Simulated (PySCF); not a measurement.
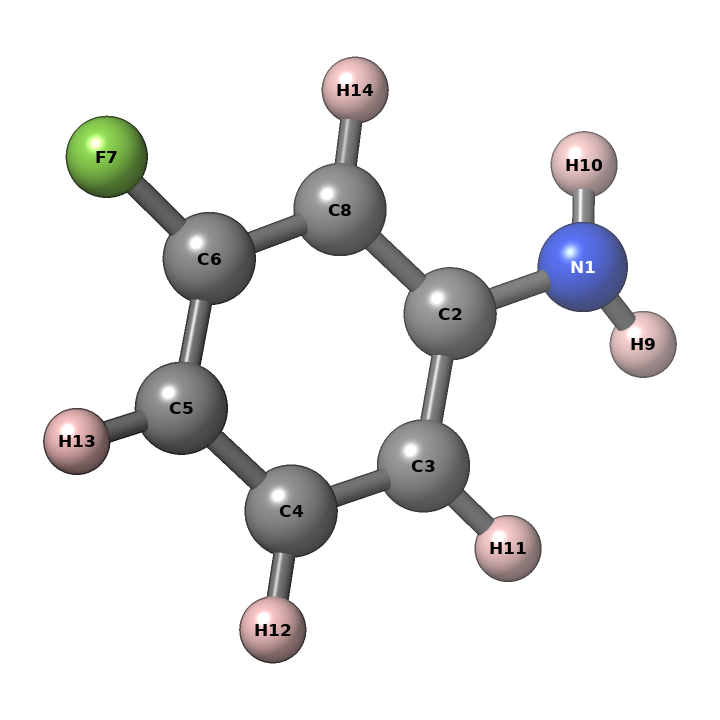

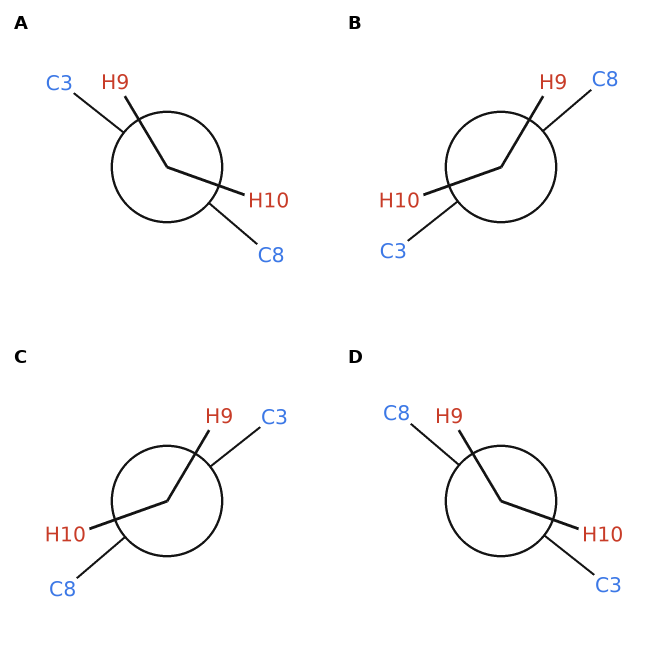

Distant atoms are faded towards the background colour. Bonds that would overlap in a projection are set slightly apart. The geometry was computed by an optimisation with PBE0-D3(BJ)/def2-SVP. No frequency run is at hand to confirm it as a minimum.

Q: Which Newman projection shows the view along N1–C2, with N1 in front?

A: C. The torsion angle H9–N1–C2–C3 is 21°, synperiplanar.

Cost: the PBE0-D3(BJ)/def2-SVP geometry optimisation behind this (14 atoms in its input) needed 34 s on one thread (processor not recorded).
